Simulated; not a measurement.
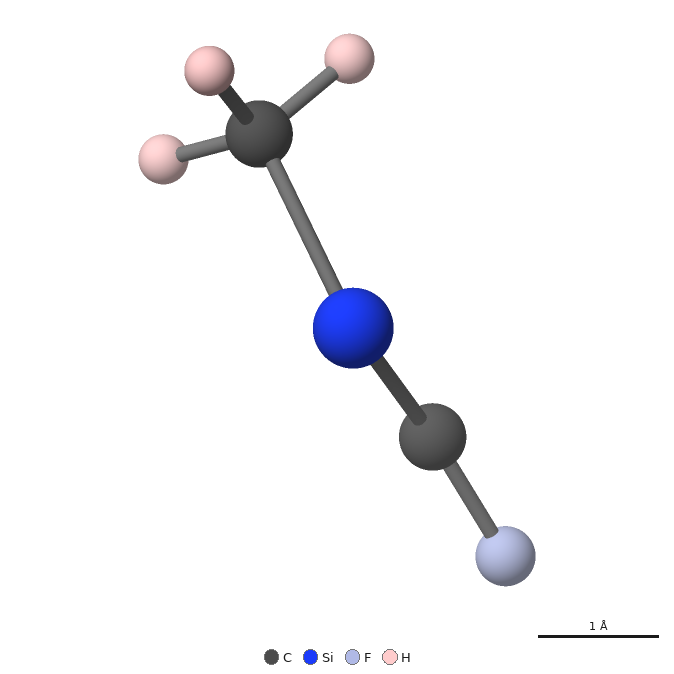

Every bond is drawn as one stick, whatever its order.

The geometry was computed by an optimisation with PBE0-D4/def2-TZVP. No frequency run is at hand to confirm it as a minimum.

**Which formula does it have?**

C2H3FSi, 7 atoms: 2 carbon, 3 hydrogen, 1 fluorine and 1 silicon.

**What is the point group of this geometry?**

Cs.

The parts below concern this one geometry. Atoms keep their numbers from picture to picture.

### Geometry

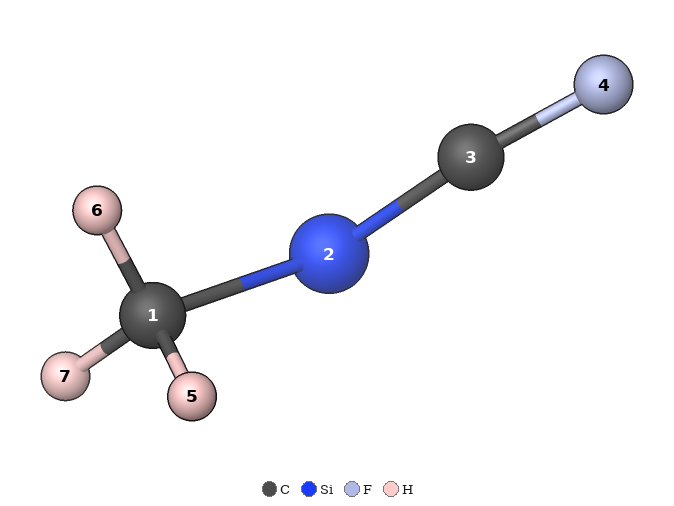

No frequency run is at hand to confirm it as a minimum.

**How are the neighbours of atom 3 arranged?**

C3 has 2 neighbours (Si2 at 1.67, F4 at 1.28 Å); the arrangement is bent.

**Describe the coordination of atom 2.**

Si2 has 2 neighbours (C1 at 1.90, C3 at 1.67 Å); the arrangement is bent.

**How are the neighbours of atom 1 arranged?**

C1 has 4 neighbours (Si2 at 1.90, H5 at 1.09, H6 at 1.09, H7 at 1.09 Å); the arrangement is tetrahedral.

**What is the dihedral angle C1–Si2–C3–F4?**

180° in size, that is anti.

### Electronic properties

No frequency run is at hand to confirm it as a minimum. Level of theory: RKS PBE0-D4/def2-TZVPP.

Computed properties:

- HOMO energy (Kohn–Sham orbital): −6.18 eV
- LUMO energy (Kohn–Sham orbital): −2.68 eV
- HOMO–LUMO gap: 3.50 eV
- dispersion correction: −10.0 kJ/mol

### Dipole moment

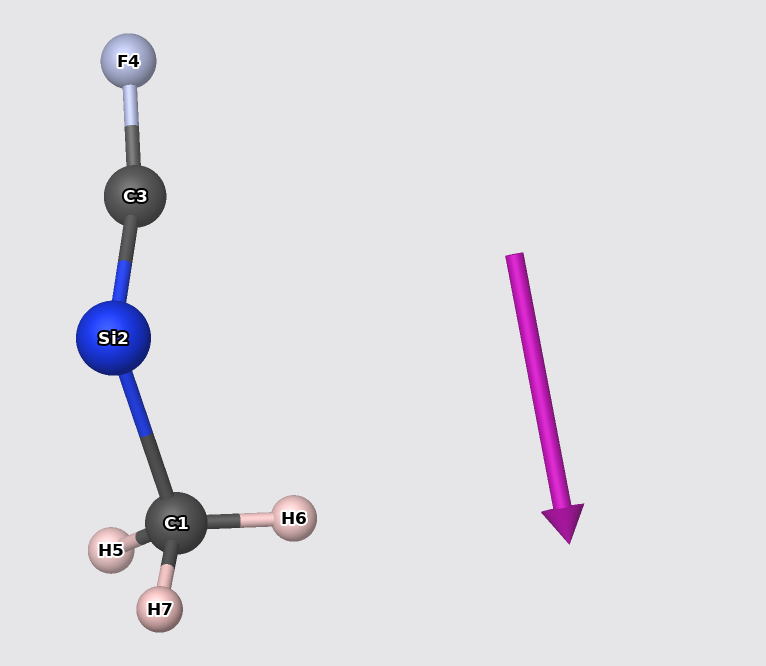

The arrow beside the molecule shows the direction of the dipole moment, from the negative to the positive end (its length means nothing). No frequency run is at hand to confirm it as a minimum. Level of theory: RKS PBE0-D4/def2-TZVP.

**How large is the dipole moment?**

1.80 D; it points from the side of F4 to the side of H7 (the outermost atoms at the two ends).

### Charges

The questions are on Mulliken charges. No frequency run is at hand to confirm it as a minimum. Method: RKS PBE0-D4/def2-TZVP.

**Which atom carries the highest charge (most positive or least negative)?**

H5, H6 (0.16 e).

**And the lowest?**

C1 (−0.47 e).

Give the Mulliken charges atom by atom.

| atom | value (e) |
| --- | --- |
| C1 | −0.47 |
| Si2 | −0.02 |
| C3 | 0.10 |
| F4 | −0.08 |
| H5 | 0.16 |
| H6 | 0.16 |
| H7 | 0.15 |

Mulliken values depend strongly on the basis set and can even reverse the polarity of a bond.

Wall time of the runs with 7 atoms in the input: PBE0-D4/def2-TZVPP, 2.4 s; PBE0-D4/def2-TZVP, 17 s. They ran on 2 threads of Arm Neoverse V2. Launch command: `dft run in.yaml --threads 2 --pin off --events-out ev --progress --plain --max-ram 4352MiB`. Each time covers all that its run computed. The hosts were shared, so the times are rough. The program was a development build.
